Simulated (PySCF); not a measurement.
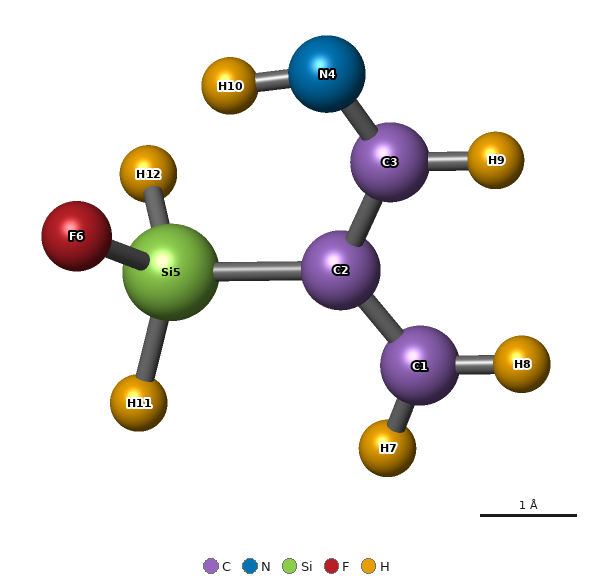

The structure as given in the input (ball-and-stick view, seen at a tilt; atoms are numbered from 1 in the order of the input).

## Two runs on C₃H₆FNSi

System: C₃H₆FNSi.
Method of run 1: TDDFT PBE0/def2-SVPD, vertical, gas phase, core orbitals frozen in the response (PySCF 2.14.0).

The geometry comes from this level: PBE0-D3(BJ)/def2-SVP. Text and figures count atoms from 1; the logs count them from 0 in places.

## The input, run 1
```
{"job": {"kind": "uv", "xc": "PBE0", "basis": "def2-SVPD", "ip": true}, "charge": 0, "multiplicity": 1}
C     -0.003638     1.649889    -1.100255
C     -0.319216     0.570487    -0.362818
C     -1.714675     0.081846    -0.340293
N     -2.222876    -0.799406     0.420306
Si     1.037136    -0.343002     0.547837
F      0.520943    -0.682058     2.059647
H      1.010225     2.061403    -1.131112
H     -0.760186     2.170507    -1.700314
H     -2.385202     0.562172    -1.077306
H     -1.533055    -1.160715     1.089312
H      2.245498     0.520876     0.629264
H      1.348173    -1.649819    -0.094966
```

The first line tells a small driver script what to run in PySCF; the rest is the geometry in Å.

Launched with:
```bash
OMP_NUM_THREADS=1 python <driver script> task.json out
```

Hardware: 1 CPU thread, shared host.

## Output (run 1)
```
coarse grid: 10752 points
cycle   1  E = -561.1902040268  dE =  4.773e-01  |g| = 5.760e-01  |ddm| = 5.322e+00
cycle   2  E = -561.0889463076  dE =  1.013e-01  |g| = 9.438e-01  |ddm| = 3.404e+00
cycle   3  E = -561.2564716009  dE = -1.675e-01  |g| = 1.074e-01  |ddm| = 2.449e+00
cycle   4  E = -561.2589218840  dE = -2.450e-03  |g| = 4.992e-02  |ddm| = 2.454e-01
cycle   5  E = -561.2594844176  dE = -5.625e-04  |g| = 1.762e-02  |ddm| = 1.593e-01
cycle   6  E = -561.2595479026  dE = -6.349e-05  |g| = 2.584e-03  |ddm| = 4.694e-02
cycle   7  E = -561.2595494476  dE = -1.545e-06  |g| = 5.563e-04  |ddm| = 6.314e-03
final grid: 100384 points
cycle   8  E = -561.3283191667  dE = -1.945e-05  |g| = 5.454e-03  |ddm| = 7.490e-02
cycle   9  E = -561.3283175547  dE =  1.612e-06  |g| = 6.139e-03  |ddm| = 3.823e-02
cycle  10  E = -561.3283270998  dE = -9.545e-06  |g| = 1.029e-03  |ddm| = 2.063e-02
cycle  11  E = -561.3283273458  dE = -2.460e-07  |g| = 2.120e-04  |ddm| = 2.532e-03
cycle  12  E = -561.3283273564  dE = -1.058e-08  |g| = 7.222e-05  |ddm| = 5.645e-04
cycle  13  E = -561.3283273574  dE = -1.044e-09  |g| = 2.413e-05  |ddm| = 1.688e-04
cycle  14  E = -561.3283273575  dE = -1.130e-10  |g| = 6.468e-06  |ddm| = 4.686e-05
converged SCF energy = -561.3283273575

Static polarisability (au): isotropic 70.625, principal 50.158 72.865 88.852

Singlet excitations
state   eV       nm        f      main configurations
  1   4.3513    284.9   0.00276   H->L 0.96
  2   6.0696    204.3   0.00687   H->L+1 0.49, H-2->L 0.40
  3   6.1506    201.6   0.29505   H-1->L 0.72, H-2->L 0.19
  4   6.2575    198.1   0.08720   H-2->L 0.39, H->L+1 0.36, H-1->L 0.20
  5   6.7357    184.1   0.02844   H-1->L+1 0.85, H-3->L 0.12
  6   6.9246    179.0   0.04981   H-3->L 0.82, H-1->L+1 0.11
  7   7.1097    174.4   0.01213   H->L+3 0.86
  8   7.4214    167.1   0.00350   H->L+2 0.92
  9   7.5945    163.3   0.00684   H-1->L+3 0.41, H-1->L+2 0.28, H-4->L 0.27
 10   7.6788    161.5   0.00912   H-1->L+2 0.65, H-1->L+3 0.29

Triplet excitations (Tamm-Dancoff, eV): 3.4748 3.6673 5.1574 5.6328
Vertical ionisation energy (delta-SCF) = 9.8968 eV
Vertical electron affinity (delta-SCF) = 0.0238 eV
```

The input of run 2 differs as follows (lines with − go, lines with + come):
```diff
-"basis": "def2-SVPD"
-"ip": true
+"basis": "6-31G*"
```

How does run 2 compare with run 1?

The total energy of run 2 is 155.9 kcal/mol lower, which measures the change of settings and not a stability. The HOMO goes from −7.82 to −7.53 eV. The LUMO goes from −1.86 to −1.47 eV. The dipole moment goes from 3.66 to 3.50 D. The lowest excitation goes from 4.35 to 4.44 eV. The strongest computed line goes from 6.15 to 6.31 eV (the strongest in each run, whichever transition that is). Diffuse functions give room to the loosely bound empty orbitals, which lowers the LUMO. The number of SCF iterations is the same. The basis functions go from 175 to 100.

## Output (run 2)
```
coarse grid: 10752 points
cycle   1  E = -561.5402403038  dE =  5.415e-01  |g| = 6.372e-01  |ddm| = 3.248e+00
cycle   2  E = -561.4340814161  dE =  1.062e-01  |g| = 1.000e+00  |ddm| = 1.390e+00
cycle   3  E = -561.6188414641  dE = -1.848e-01  |g| = 1.162e-01  |ddm| = 8.904e-01
cycle   4  E = -561.6218196640  dE = -2.978e-03  |g| = 5.235e-02  |ddm| = 1.558e-01
cycle   5  E = -561.6224259429  dE = -6.063e-04  |g| = 1.836e-02  |ddm| = 6.353e-02
cycle   6  E = -561.6224969512  dE = -7.101e-05  |g| = 2.179e-03  |ddm| = 1.651e-02
cycle   7  E = -561.6224979770  dE = -1.026e-06  |g| = 6.479e-04  |ddm| = 2.567e-03
final grid: 100384 points
cycle   8  E = -561.5767326994  dE = -1.972e-05  |g| = 5.883e-03  |ddm| = 1.836e-02
cycle   9  E = -561.5767321860  dE =  5.133e-07  |g| = 6.259e-03  |ddm| = 1.284e-02
cycle  10  E = -561.5767422282  dE = -1.004e-05  |g| = 8.887e-04  |ddm| = 6.508e-03
cycle  11  E = -561.5767423960  dE = -1.678e-07  |g| = 2.240e-04  |ddm| = 8.606e-04
cycle  12  E = -561.5767424070  dE = -1.100e-08  |g| = 9.349e-05  |ddm| = 3.024e-04
cycle  13  E = -561.5767424088  dE = -1.846e-09  |g| = 2.252e-05  |ddm| = 9.551e-05
cycle  14  E = -561.5767424089  dE = -8.583e-11  |g| = 7.396e-06  |ddm| = 2.337e-05
converged SCF energy = -561.5767424089

Static polarisability (au): isotropic 57.670, principal 33.894 60.738 78.377

Singlet excitations
state   eV       nm        f      main configurations
  1   4.4437    279.0   0.00300   H->L 0.96
  2   6.2370    198.8   0.01061   H-2->L 0.53, H->L+1 0.38
  3   6.3110    196.5   0.25803   H-1->L 0.64, H-2->L 0.21, H->L+1 0.10
  4   6.4385    192.6   0.10354   H->L+1 0.44, H-1->L 0.27, H-2->L 0.24
  5   6.9077    179.5   0.03190   H-1->L+1 0.86, H-3->L 0.11
  6   7.1463    173.5   0.03762   H-3->L 0.85, H-1->L+1 0.09
  7   7.5776    163.6   0.01146   H->L+2 0.92
  8   7.8609    157.7   0.00733   H-4->L 0.63, H-1->L+2 0.31
  9   8.0621    153.8   0.01300   H-2->L+1 0.91
 10   8.3364    148.7   0.00300   H->L+3 0.42, H-3->L+1 0.30, H-1->L+2 0.14

Triplet excitations (Tamm-Dancoff, eV): 3.4679 3.7293 5.2059 5.7832
```

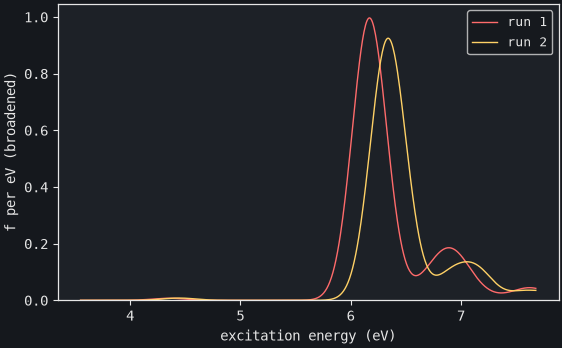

Absorption of the two runs from their computed states, each broadened by a Gaussian of 0.35 eV full width; the range ends where the shorter list of states ends.

## The two runs side by side

| quantity | run 1 | run 2 |
| --- | --- | --- |
| outcome | converged | converged |
| total energy (hartree) | −561.328327 | −561.576742 |
| HOMO (eV) | −7.82 | −7.53 |
| LUMO (eV) | −1.86 | −1.47 |
| dipole moment (D) | 3.66 | 3.50 |
| lowest excitation (eV) | 4.35 | 4.44 |
| SCF iterations | 14 | 14 |
| strongest computed line (eV) | 6.15 | 6.31 |
| basis functions | 175 | 100 |
| wall time (shared host) | 1.8 min | 12 s |

Hardware for the timed runs behind this: one thread of Arm Neoverse V1. The machines were shared with other jobs.
